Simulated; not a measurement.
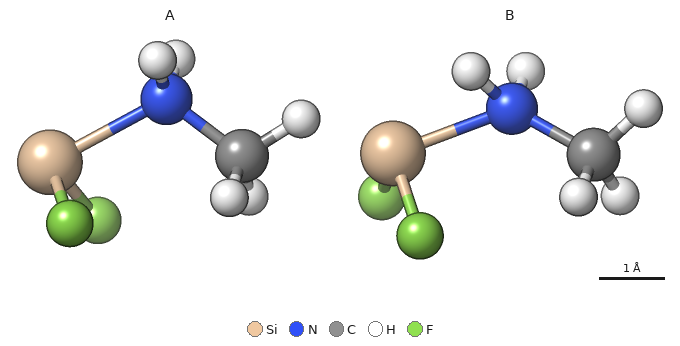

Two geometries of CH5F2NSi (started from a transition state, displaced along its imaginary mode), drawn at one scale. One is the start of a relaxation, the other its converged end. The picture is a ball-and-stick view, seen at a tilt.

Level of theory: RKS PBE0-D4/def2-TZVP. (force threshold 0.005 eV/Å; at most 200 steps)

Q: Which of the two is the end point?

A: Structure A is the relaxed one. The atom that moves furthest after the best rigid fit is an F atom (0.94 Å). Largest moves by element: F 0.94 Å, H 0.56 Å, Si 0.27 Å, N 0.21 Å, C 0.21 Å. Among the contacts that change: H–Si 1.842 → 2.561 Å, N–Si 1.964 → 2.078 Å, C–N 1.511 → 1.473 Å, H–N 1.043 → 1.016 Å. Among the angles between lasting bonds that change: Si–N–H 67.8° → 106.6°, C–N–H 127.3° → 110.7°, N–Si–F 103.7° → 88.8°. Among other motions, groups turn about N–Si by about 30°. After 13 accepted moves (14 points after the start) the energy has fallen by 91.0 kJ/mol. The largest force component goes from 1.8 to 0.0012 eV/Å. The line search rejected the trial step at point 13 of the run, counted from 0. The run took of the order of 90 core-seconds on a shared host.
